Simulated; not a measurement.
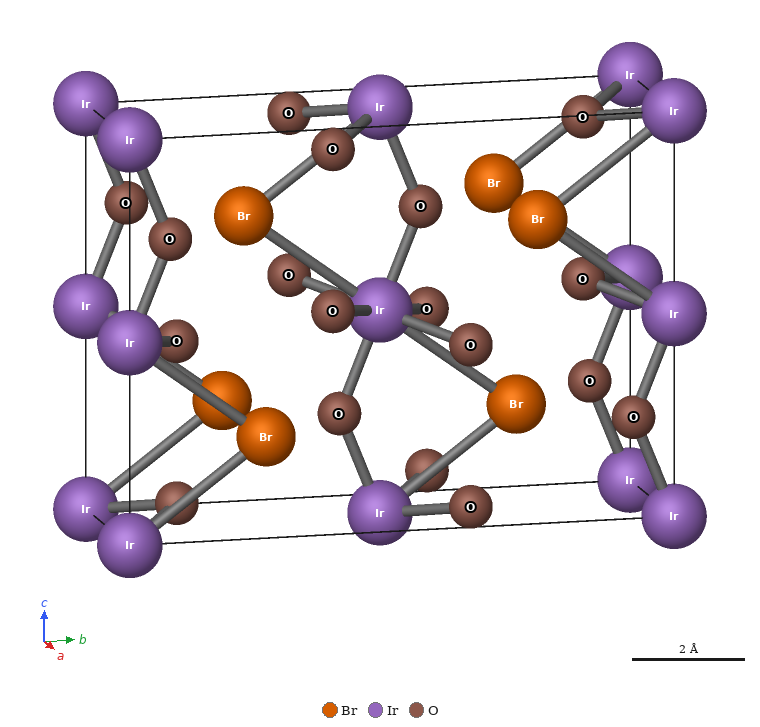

Fig. 1: The starting structure (ball-and-stick view of the cell 2 times as large as that of the calculation, set on its symmetry axes, seen slightly off an axis).

Geometry relaxation of IrBrO$_{3}$ (part 1 of 3)

The run: geometry relaxation of IrBrO$_{3}$ (Cmcm, 10 atoms in the cell). Method and program: DFT with r2SCAN, PAW plane waves, no spin polarisation.

The structure is a generated one, with these elements put on the sites of a known structure type; it need not be a known phase.

**Input**
```yaml
crystal:
  lattice:
    - [3.19641157, 0.0, 0.0]
    - [1.59820579, -5.03581943, 0.0]
    - [0.0, 0.0, -7.43879023]
  atoms:
    - { symbol: Br, position: [0.25034, 0.49932, 0.75] }
    - { symbol: Br, position: [0.74966, 0.50068, 0.25] }
    - { symbol: Ir, position: [0.0, 0.0, 0.0] }
    - { symbol: Ir, position: [0.0, 0.0, 0.5] }
    - { symbol: O, position: [0.92551, 0.14898, 0.75] }
    - { symbol: O, position: [0.07449, 0.85102, 0.25] }
    - { symbol: O, position: [0.62667, 0.74666, 0.94975] }
    - { symbol: O, position: [0.37333, 0.25334, 0.44975] }
    - { symbol: O, position: [0.37333, 0.25334, 0.05025] }
    - { symbol: O, position: [0.62667, 0.74666, 0.55025] }
  symmetry: { tolerance: 0.0003 }
kpoints:
  mp_grid: { grid: [6, 6, 3], shift: [0, 0, 0] }
magnetization:
  spin_polarized: false
scf:
  occupations: { method: fermi_dirac }
  lower_state_search: "off"
hamiltonian:
  pseudopotentials: { kind: paw }
  xc: r2scan
basis:
  ecutwfc: 500
  fft_grid_basis: typed
relax:
  max_steps: 60
  f_tol: 0.03
output:
  forces: true
  stress: true
  eigenvalues: true
  bader: true
  populations: true
  elf: true
  write_potential: true
  volumetric_format: npy
  dos:
    e_range: [-12, 8]
    de: 0.05
    projected: { site_lists: { Br: [Br], Ir: [Ir], O: [O] } }
  write_density: true
checkpoint:
  read: saved_state
```

Run as:
```bash
dft run input.yaml --threads 2 --pin off --max-ram 3584MiB --backend cpu --events-out ev --progress --plain --runs-dir out
```

**Log**
```
Warning: output.stress: scf.convergence.dr2_threshold = 1e-7 eV (the SCF's general default) is looser than the 1e-9 eV advised for a printed stress (1e-10 eV for each atom of the cell: 10). What an SCF threshold leaves in a stress goes as its square root, and in the free energy as the threshold itself, and one threshold admits the most on a small cell: of the crystals measured, under no hybrid functional and no lock of the moments, on runs that ended without the residual-converged pass, on stresses that held no estimate of that error, the worst erred by over 100 MPa in a component at 1e-7 eV an atom and by under 5 at 1e-10. Every solve of this run answers to scf.convergence.dr2_threshold, and the tensor of one is reported: a single SCF on the reported geometry and on this run's grids (its basis.xc_grid and basis.ecutrho_ratio typed), with scf.convergence.dr2_threshold at 1e-9 eV or tighter, prints it and tightens no other solve. Else set scf.convergence.dr2_threshold to 1e-9 eV or tighter. The threshold is an SCF's pass mark: one that does not reach it within its budget of iterations ends unconverged, or closes short of it on a stop that the run arms, and scf.convergence.dr2_threshold's page says what that costs each kind of run
Engine: dft, x86_64-unknown-linux-gnu
Pseudopotentials: kind: paw
Pseudopotential: Br, paw, valence charge 7, recommended cutoff 500 eV (meta_gga), Br.paw
Pseudopotential: Ir, paw, valence charge 17, recommended cutoff 500 eV (meta_gga), Ir.paw
Pseudopotential: O, paw, valence charge 6, recommended cutoff 500 eV (meta_gga), O.paw
Functional definition: r2SCAN
  parameter k0 = 0.174
  parameter k1 = 0.065
  parameter a1 = 4.9479
  exchange = r2scan_x(k0 = k0, k1 = k1, a1 = a1)
  correlation = r2scan_c
Crystal: 10 atoms, lattice volume = 119.739 Å³
Basis set: ecut = 500 eV, 3041 PW (Γ), exchange–correlation on 96×160×240 points (64 copies of the dense FFT grid, shifted against one another)
Bands: 52, of which v1, the nominal top of the filled ones, is band 42 counted from 1 (41 counted from 0)
Symmetry: 8 space group operations
Space group: Cmcm (ITA 63), of the structure as read, at distance tolerance 1.5e-3 Å
k-points: 26 of 108
Non-local potential: Br, projectors of the file, l = 0: 2, l = 1: 2, l = 2: 2
Non-local potential: Ir, projectors of the file, l = 0: 3, l = 1: 2, l = 2: 2, l = 3: 1
Non-local potential: O, projectors of the file, l = 0: 2, l = 1: 2, l = 2: 1
PAW form: soft (Blöchl's): semilocal exchange-correlation on the pseudo side does not see the compensation charge
PAW frozen core: Br, regenerated for the run's functional (the file was generated under x = pbe(κ = 0.804, μ = 0.2195149727645171), c = pbe(β = 0.06672455060314922))
PAW frozen core: Ir, regenerated for the run's functional (the file was generated under x = pbe(κ = 0.804, μ = 0.2195149727645171), c = pbe(β = 0.06672455060314922))
PAW frozen core: O, regenerated for the run's functional (the file was generated under x = pbe(κ = 0.804, μ = 0.2195149727645171), c = pbe(β = 0.06672455060314922))
PAW one-centre angular grid: Br, 302 points (default); XC on 160 Gauss nodes
PAW one-centre angular grid: Ir, 590 points (default); XC on 160 Gauss nodes
PAW one-centre angular grid: O, 302 points (default); XC on 160 Gauss nodes
Initial density: read from a saved state, or passed on in memory by an earlier SCF of this step, an earlier step, the calling program or the single point that the run made first
Initial wavefunctions: pseudopotential atomic-orbital guess
Functional: x = r2scan, c = r2scan; τ floored in thin density (d = 2e-4 eV/Å³)
iter 1 solved again at ethr=1.57e-6 eV; its pass at ethr=3.10e-3 eV (dr2=1.32e-3 eV) is discarded
SCF iter   1: F=-32877.672251 eV  HF=-32877.662513 eV  |F-HF|=9.74e-3  |Δ(HF+E_count)|=         —  Δρ=2.56e-3  dr2=1.26e-3  dr2_τ=3.24e-3  ethr=1.57e-6  ⟨swp⟩=3.3  Hψ=8663  notcnv=0
preconditioner: auto → Kerker (q_TF=auto, 2.572 Å⁻¹)  [metal: Δε(μ)=0.011 eV  Ē_g=10.742 eV  σ=0.100 eV  W_gap=0.03  n_scr=30 (ndim 8)  ℏωp=28.0 eV  f_vac=0.003  D(μ)=8.82/eV (n_scr^D=88)]
SCF iter   2: F=-32877.672737 eV  HF=-32877.671522 eV  |F-HF|=1.21e-3  |Δ(HF+E_count)|=   9.01e-3  Δρ=1.34e-3  dr2=3.61e-4  dr2_τ=4.17e-4  ethr=1.50e-6  ⟨swp⟩=2.0  Hψ=2346  notcnv=0
SCF iter   3: F=-32877.672760 eV  HF=-32877.672845 eV  |F-HF|=8.54e-5  |Δ(HF+E_count)|=   1.32e-3  Δρ=2.09e-4  dr2=1.16e-4  dr2_τ=1.30e-5  ethr=4.30e-7  ⟨swp⟩=2.0  Hψ=2311  notcnv=0
SCF iter   4: F=-32877.672839 eV  HF=-32877.672846 eV  |F-HF|=7.32e-6  |Δ(HF+E_count)|=   9.72e-7  Δρ=1.15e-4  dr2=1.97e-5  dr2_τ=2.07e-6  ethr=1.38e-7  ⟨swp⟩=1.0  Hψ=1456  notcnv=0
SCF iter   5: F=-32877.672821 eV  HF=-32877.672839 eV  |F-HF|=1.76e-5  |Δ(HF+E_count)|=   7.27e-6  Δρ=1.07e-4  dr2=2.19e-5  dr2_τ=2.11e-6  ethr=2.34e-8  ⟨swp⟩=2.0  Hψ=2003  notcnv=0
SCF iter   6: F=-32877.672835 eV  HF=-32877.672837 eV  |F-HF|=2.01e-6  |Δ(HF+E_count)|=   2.30e-6  Δρ=3.41e-5  dr2=2.97e-6  dr2_τ=1.94e-7  ethr=2.34e-8  ⟨swp⟩=1.0  Hψ=1352  notcnv=0
SCF iter   7: F=-32877.672836 eV  HF=-32877.672837 eV  |F-HF|=3.60e-7  |Δ(HF+E_count)|=   7.00e-8  Δρ=2.31e-5  dr2=6.35e-7  dr2_τ=1.00e-7  ethr=3.54e-9  ⟨swp⟩=2.5  Hψ=2196  notcnv=0
SCF iter   8: F=-32877.672837 eV  HF=-32877.672837 eV  |F-HF|=4.61e-9  |Δ(HF+E_count)|=   2.80e-8  Δρ=7.62e-6  dr2=7.00e-8  dr2_τ=8.49e-9  ethr=1.19e-10  ⟨swp⟩=7.8  Hψ=9797  notcnv=0
SCF 1 converged in 8 iterations: F = -32877.672837 eV  dr2 = 7.00e-8
  greatest PAW one-centre occupation: 1.000 electrons in one spin orbital (limit 2), on the Ir atom at site 3 (counted from 0), in its partial waves of l = 0
relax step   1: F+E_penalty+E_count = -32877.67283686 eV  Δ(F+E_penalty+E_count) = +0.000e0 eV  max|allowed force component| = 2.173e0 eV/Å  Δτ_max = 0.0000 Å  (8 SCF iters, accepted)
Initial density: handed on by an earlier stage of this run
Initial wavefunctions: those handed on with the density
SCF iter   1: F=-32876.112566 eV  HF=-32878.883702 eV  |F-HF|=2.77e0  |Δ(HF+E_count)|=         —  Δρ=4.91e-2  dr2=3.99e0  dr2_τ=6.35e0  ethr=3.10e-3  ⟨swp⟩=5.2  Hψ=4351  notcnv=0  defer=26
preconditioner: auto → Kerker (q_TF=auto, 2.572 Å⁻¹)  [metal: Δε(μ)=0.016 eV  Ē_g=11.354 eV  σ=0.100 eV  W_gap=0.04  n_scr=30 (ndim 8)  ℏωp=28.0 eV  f_vac=0.005  D(μ)=8.37/eV (n_scr^D=80)]
SCF iter   2: F=-32878.517336 eV  HF=-32879.316331 eV  |F-HF|=7.99e-1  |Δ(HF+E_count)|=   4.33e-1  Δρ=2.68e-2  dr2=1.01e0  dr2_τ=4.42e-1  ethr=3.10e-3  ⟨swp⟩=2.4  Hψ=2566  notcnv=0  defer=52
SCF iter   3: F=-32879.213090 eV  HF=-32879.230963 eV  |F-HF|=1.79e-2  |Δ(HF+E_count)|=   8.54e-2  Δρ=1.18e-2  dr2=7.51e-2  dr2_τ=5.10e-3  ethr=1.20e-3  ⟨swp⟩=2.0  Hψ=1777  notcnv=0  defer=52
SCF iter   4: F=-32879.208134 eV  HF=-32879.232324 eV  |F-HF|=2.42e-2  |Δ(HF+E_count)|=   1.36e-3  Δρ=4.63e-3  dr2=3.08e-2  dr2_τ=3.10e-3  ethr=8.94e-5  ⟨swp⟩=2.3  Hψ=2432  notcnv=0  defer=50
SCF iter   5: F=-32879.225622 eV  HF=-32879.230302 eV  |F-HF|=4.68e-3  |Δ(HF+E_count)|=   2.02e-3  Δρ=2.33e-3  dr2=7.51e-3  dr2_τ=6.81e-4  ethr=3.66e-5  ⟨swp⟩=1.3  Hψ=1476  notcnv=0  defer=50
SCF iter   6: F=-32879.230318 eV  HF=-32879.230301 eV  |F-HF|=1.77e-5  |Δ(HF+E_count)|=   1.32e-6  Δρ=8.89e-4  dr2=8.54e-4  dr2_τ=6.23e-5  ethr=8.94e-6  ⟨swp⟩=1.2  Hψ=1329  notcnv=0  defer=50
SCF iter   7: F=-32879.230327 eV  HF=-32879.230499 eV  |F-HF|=1.72e-4  |Δ(HF+E_count)|=   1.98e-4  Δρ=4.21e-4  dr2=2.33e-4  dr2_τ=2.78e-5  ethr=1.02e-6  ⟨swp⟩=2.0  Hψ=2021  notcnv=0  defer=50
SCF iter   8: F=-32879.230464 eV  HF=-32879.230469 eV  |F-HF|=4.82e-6  |Δ(HF+E_count)|=   3.00e-5  Δρ=1.57e-4  dr2=2.63e-5  dr2_τ=1.54e-6  ethr=1.19e-7  ⟨swp⟩=16.9  Hψ=12855  notcnv=0
SCF iter   9: F=-32879.230471 eV  HF=-32879.230472 eV  |F-HF|=9.33e-7  |Δ(HF+E_count)|=   2.56e-6  Δρ=4.28e-5  dr2=3.09e-6  dr2_τ=1.91e-7  ethr=3.13e-8  ⟨swp⟩=11.8  Hψ=11189  notcnv=0
SCF 2 converged in 9 iterations: F = -32879.230471 eV  dr2 = 3.09e-6
relax step   2: F+E_penalty+E_count = -32879.23047072 eV  Δ(F+E_penalty+E_count) = -1.558e0 eV  max|allowed force component| = 1.231e0 eV/Å  Δτ_max = 0.1841 Å  (9 SCF iters, dr2 threshold 1.00e-4 eV, accepted)
iter 1 solved again at ethr=1.17e-3 eV; its pass at ethr=3.10e-3 eV (dr2=9.81e-1 eV) is discarded
SCF iter   1: F=-32879.293000 eV  HF=-32879.510395 eV  |F-HF|=2.17e-1  |Δ(HF+E_count)|=         —  Δρ=3.60e-2  dr2=9.84e-1  dr2_τ=5.23e0  ethr=1.17e-3  ⟨swp⟩=1.6  Hψ=5855  notcnv=0  defer=46
preconditioner: auto → Kerker (q_TF=auto, 2.572 Å⁻¹)  [metal: Δε(μ)=0.017 eV  Ē_g=11.618 eV  σ=0.100 eV  W_gap=0.04  n_scr=30 (ndim 8)  ℏωp=28.0 eV  f_vac=0.010  D(μ)=4.31/eV (n_scr^D=30)]
SCF iter   2: F=-32879.814902 eV  HF=-32879.878027 eV  |F-HF|=6.31e-2  |Δ(HF+E_count)|=   3.68e-1  Δρ=1.63e-2  dr2=1.55e-1  dr2_τ=5.08e-2  ethr=1.17e-3  ⟨swp⟩=2.1  Hψ=2510  notcnv=0  defer=46
SCF iter   3: F=-32879.843894 eV  HF=-32879.869677 eV  |F-HF|=2.58e-2  |Δ(HF+E_count)|=   8.35e-3  Δρ=8.91e-3  dr2=5.90e-2  dr2_τ=5.56e-3  ethr=1.84e-4  ⟨swp⟩=2.2  Hψ=2402  notcnv=0  defer=38
SCF iter   4: F=-32879.851202 eV  HF=-32879.867518 eV  |F-HF|=1.63e-2  |Δ(HF+E_count)|=   2.16e-3  Δρ=3.70e-3  dr2=2.16e-2  dr2_τ=4.77e-3  ethr=7.02e-5  ⟨swp⟩=2.2  Hψ=2085  notcnv=0  defer=38
SCF iter   5: F=-32879.866380 eV  HF=-32879.866170 eV  |F-HF|=2.10e-4  |Δ(HF+E_count)|=   1.35e-3  Δρ=1.20e-3  dr2=1.53e-3  dr2_τ=1.16e-4  ethr=2.57e-5  ⟨swp⟩=1.0  Hψ=1325  notcnv=0  defer=38
SCF iter   6: F=-32879.866646 eV  HF=-32879.866739 eV  |F-HF|=9.26e-5  |Δ(HF+E_count)|=   5.68e-4  Δρ=4.58e-4  dr2=3.18e-4  dr2_τ=3.37e-5  ethr=1.83e-6  ⟨swp⟩=2.0  Hψ=1949  notcnv=0  defer=38
SCF iter   7: F=-32879.866775 eV  HF=-32879.866776 eV  |F-HF|=1.26e-6  |Δ(HF+E_count)|=   3.78e-5  Δρ=1.60e-4  dr2=2.83e-5  dr2_τ=1.25e-6  ethr=1.13e-7  ⟨swp⟩=16.2  Hψ=12954  notcnv=0
SCF iter   8: F=-32879.866779 eV  HF=-32879.866782 eV  |F-HF|=2.65e-6  |Δ(HF+E_count)|=   5.39e-6  Δρ=7.21e-5  dr2=5.81e-6  dr2_τ=6.90e-7  ethr=3.37e-8  ⟨swp⟩=12.6  Hψ=11315  notcnv=0
SCF 3 converged in 8 iterations: F = -32879.866779 eV  dr2 = 5.81e-6
  greatest PAW one-centre occupation: 1.000 electrons in one spin orbital (limit 2), on the Ir atom at site 2 (counted from 0), in its partial waves of l = 0
relax step   3: F+E_penalty+E_count = -32879.86677910 eV  Δ(F+E_penalty+E_count) = -6.363e-1 eV  max|allowed force component| = 8.512e-1 eV/Å  Δτ_max = 0.1951 Å  (8 SCF iters, dr2 threshold 9.47e-5 eV, accepted)
iter 1 solved again at ethr=1.80e-3 eV; its pass at ethr=3.10e-3 eV (dr2=1.51e0 eV) is discarded
SCF iter   1: F=-32879.393145 eV  HF=-32880.166369 eV  |F-HF|=7.73e-1  |Δ(HF+E_count)|=         —  Δρ=3.76e-2  dr2=1.51e0  dr2_τ=5.32e0  ethr=1.80e-3  ⟨swp⟩=1.8  Hψ=5912  notcnv=0  defer=19
preconditioner: auto → LDOS  [metal: Δε(μ)=0.074 eV  Ē_g=11.836 eV  σ=0.100 eV  W_gap=0.18  n_scr=30 (ndim 8)  ℏωp=28.0 eV  f_vac=0.014  D(μ)=1.82/eV (n_scr^D=8)  β→1.0]
SCF iter   2: F=-32878.487153 eV  HF=-32880.753213 eV  |F-HF|=2.27e0  |Δ(HF+E_count)|=   5.87e-1  Δρ=3.51e-2  dr2=2.48e0  dr2_τ=3.17e-1  ethr=1.79e-3  ⟨swp⟩=2.8  Hψ=2680  notcnv=0  defer=19
SCF iter   3: F=-32880.459308 eV  HF=-32880.481129 eV  |F-HF|=2.18e-2  |Δ(HF+E_count)|=   2.72e-1  Δρ=5.07e-3  dr2=2.97e-2  dr2_τ=7.91e-3  ethr=1.79e-3  ⟨swp⟩=2.0  Hψ=1866  notcnv=0  defer=21
SCF iter   4: F=-32880.479260 eV  HF=-32880.479696 eV  |F-HF|=4.36e-4  |Δ(HF+E_count)|=   1.43e-3  Δρ=1.02e-3  dr2=8.12e-4  dr2_τ=7.77e-5  ethr=3.54e-5  ⟨swp⟩=2.1  Hψ=1909  notcnv=0  defer=21
SCF iter   5: F=-32880.479679 eV  HF=-32880.479702 eV  |F-HF|=2.30e-5  |Δ(HF+E_count)|=   5.55e-6  Δρ=2.11e-4  dr2=4.40e-5  dr2_τ=9.81e-6  ethr=1.19e-7  ⟨swp⟩=16.3  Hψ=14303  notcnv=0
SCF iter   6: F=-32880.479694 eV  HF=-32880.479696 eV  |F-HF|=1.36e-6  |Δ(HF+E_count)|=   5.74e-6  Δρ=5.94e-5  dr2=2.98e-6  dr2_τ=3.06e-7  ethr=5.24e-8  ⟨swp⟩=14.6  Hψ=13548  notcnv=0
SCF 4 converged in 6 iterations: F = -32880.479694 eV  dr2 = 2.98e-6
relax step   4: F+E_penalty+E_count = -32880.47969449 eV  Δ(F+E_penalty+E_count) = -6.129e-1 eV  max|allowed force component| = 6.685e-1 eV/Å  Δτ_max = 0.1931 Å  (6 SCF iters, dr2 threshold 1.00e-4 eV, accepted)
iter 1 solved again at ethr=5.41e-4 eV; its pass at ethr=3.10e-3 eV (dr2=4.55e-1 eV) is discarded
```

The run behind this (10 atoms in its input) needed 92 s (wall time) on 2 threads (processor not recorded). The program was a development build.
